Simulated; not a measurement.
**CH$_{7}$AlOS: density, localisation and related maps**

The calculation's input:

```
crystal:
  periodic: [false, false, false]
  atoms:
    - { symbol: Al, position_ang: [-1.22651, -1.797234, 1.025364] }
    - { symbol: S, position_ang: [0.941752, -1.803412, 1.617292] }
    - { symbol: H, position_ang: [-1.606232, -2.827169, -0.110722] }
    - { symbol: H, position_ang: [-2.226273, -0.876308, 1.838034] }
    - { symbol: H, position_ang: [0.974368, 0.108957, -0.229966] }
    - { symbol: O, position_ang: [0.175247, 0.532118, -0.577992] }
    - { symbol: C, position_ang: [0.497001, 1.644664, -1.362406] }
    - { symbol: H, position_ang: [0.778096, -0.868283, 2.573497] }
    - { symbol: H, position_ang: [0.931616, 2.472536, -0.771193] }
    - { symbol: H, position_ang: [-0.432447, 2.013733, -1.816238] }
    - { symbol: H, position_ang: [1.193282, 1.400399, -2.185769] }
basis:
  gaussian: { orbitals: def2-SVP }
hamiltonian:
  xc: pbe0
  dispersion: d4
relax:
  f_tol: 0.03
  max_steps: 50
output:
  orbitals: {}
```

Launched as:

```sh
dft run input.yaml --threads 2 --pin off --max-ram 3072MiB --backend cpu --events-out ev --progress --plain --runs-dir out
```

The fields are those of the run's last geometry, not of the input's.

All numbers below come from RKS PBE0-D4/def2-SVP.

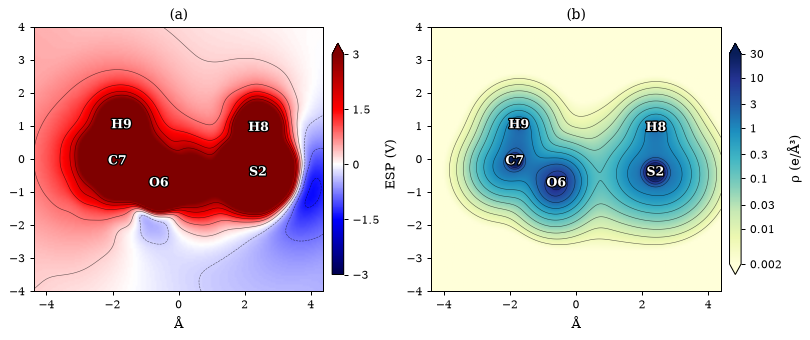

Figure 1. (a) molecular electrostatic potential; (b) total electron density on the plane of atoms O6, C7 and H9.

### Read the bonding off the picture.

- The section cuts through S, O, C and H sites.
- C–O (1.42 Å): ρ at the midpoint is about 2 e/Å³, with its minimum of 1.6 e/Å³ about 0.5 Å from C.
- C–H (1.10 Å): ρ is about 2 e/Å³ halfway.
- S–H (1.35 Å): ρ is about 1.4 e/Å³ halfway.
- In this plane, outside the dense part of the molecule, the potential is most negative (−1.4 V) near S2.

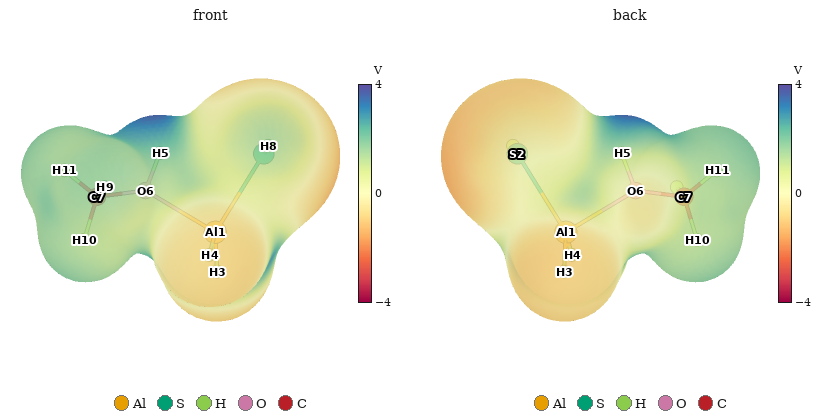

Figure 2. The molecular electrostatic potential painted on the density surface at 0.004 e/bohr³, seen from the front and from behind; red is negative and blue positive.

### Describe the electrostatic potential map.

The most negative region (about −1.5 V) lies over S2, the most positive (about +3.5 V) over H5.

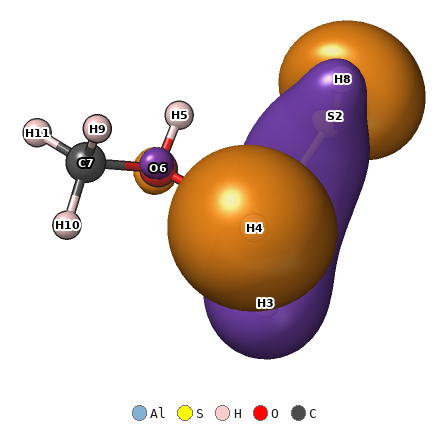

Figure 3. The HOMO−1 at ±0.08 Å⁻³ᐟ² (orange and purple are the two phases), seen at a tilt.

### Describe this orbital and give its energy.

By Hirshfeld shares it lies mainly on H4 (about 35 %), S2 (about 25 %), Al1 (about 25 %) and H3 (about 10 %). Its energy is −7.75 eV.

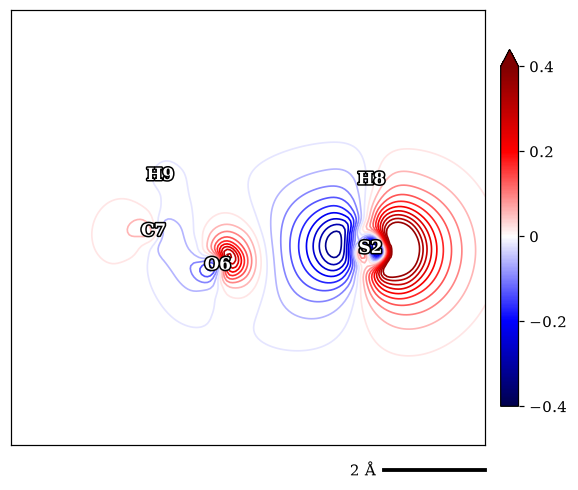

Figure 4. The HOMO on the plane of atoms O6, C7 and H9 (values in Å⁻³ᐟ²; the overall sign is arbitrary).

### What is the character of this orbital?

Its weight (Hirshfeld) is mainly on S2 (about 85 %); largely a lone pair of S2. Its energy is −7.02 eV.

Timing: the PBE0-D4/def2-SVP relaxation behind this (11 atoms in its input) took 34 s on 2 threads of Intel Xeon 6975P-C (Granite Rapids), with a peak memory of 0.22 GiB. The host was shared with other jobs. The program was a development build.
